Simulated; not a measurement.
```yaml
atoms:
  - { symbol: C, position_ang: [1.8075, 1.6090, 1.7034] }
  - { symbol: C, position_ang: [0.8810, 0.8699, 0.7973] }
  - { symbol: C, position_ang: [-0.4861, 1.1506, 0.8016] }
  - { symbol: C, position_ang: [-1.3990, 0.4840, -0.0171] }
  - { symbol: C, position_ang: [-2.8513, 0.8205, 0.0393] }
  - { symbol: O, position_ang: [-1.0762, -0.4287, -0.8423] }
  - { symbol: Al, position_ang: [0.6065, -1.0718, -1.2043] }
  - { symbol: C, position_ang: [0.7626, -2.9540, -0.7494] }
  - { symbol: O, position_ang: [1.0904, -0.6115, -2.7771] }
  - { symbol: O, position_ang: [1.4226, -0.0058, 0.0502] }
  - { symbol: H, position_ang: [2.3294, 0.8906, 2.3402] }
  - { symbol: H, position_ang: [1.2905, 2.3395, 2.3227] }
  - { symbol: H, position_ang: [2.5687, 2.1110, 1.1011] }
  - { symbol: H, position_ang: [-0.8550, 1.9112, 1.4740] }
  - { symbol: H, position_ang: [-3.4155, -0.0819, 0.2873] }
  - { symbol: H, position_ang: [-3.0706, 1.6008, 0.7656] }
  - { symbol: H, position_ang: [-3.1814, 1.1386, -0.9526] }
  - { symbol: H, position_ang: [0.1638, -3.5782, -1.4196] }
  - { symbol: H, position_ang: [0.4308, -3.1626, 0.2725] }
  - { symbol: H, position_ang: [1.7970, -3.3010, -0.8328] }
  - { symbol: H, position_ang: [1.0600, 0.2804, -3.1130] }
```

Geometry: PBE0-D4/def2-TZVP.

Level of theory: RKS PBE0-D4/def2-TZVPP.

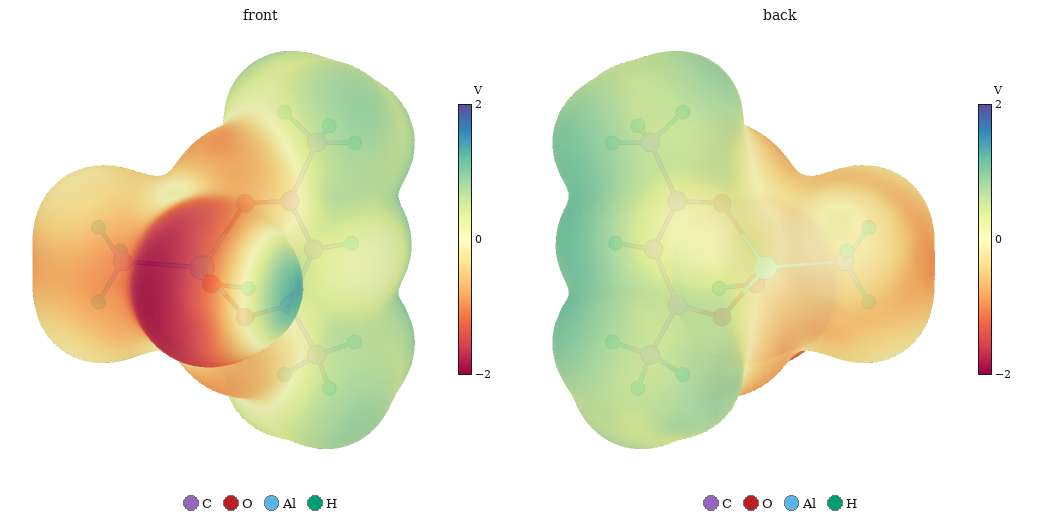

C₆H₁₁AlO₃ (SMILES CC1=CC(C)=[O+][Al-]([CH3])([OH])[O]1). The electrostatic potential painted on the density surface at 0.001 e/bohr³, seen from the front and from behind; the colour scale runs from red (negative) to blue (positive).

Describe the electrostatic potential map.

Answer. The most negative region (about −1.9 V) lies over O9, the most positive (about +1.2 V) over H21. O9 is a likely acceptor of a hydrogen bond.

The PBE0-D4/def2-TZVPP single point behind this (21 atoms in its input) took 6 s of wall time on one NVIDIA H100 GPU, with 4 threads of AMD EPYC 7R13. The command was `dft run in.yaml --threads 4 --pin off --events-out ev --progress --plain --max-ram 41984MiB --backend cuda --devices 0, --max-vram 37GiB`. The host and GPU were shared, and the program was a development build.
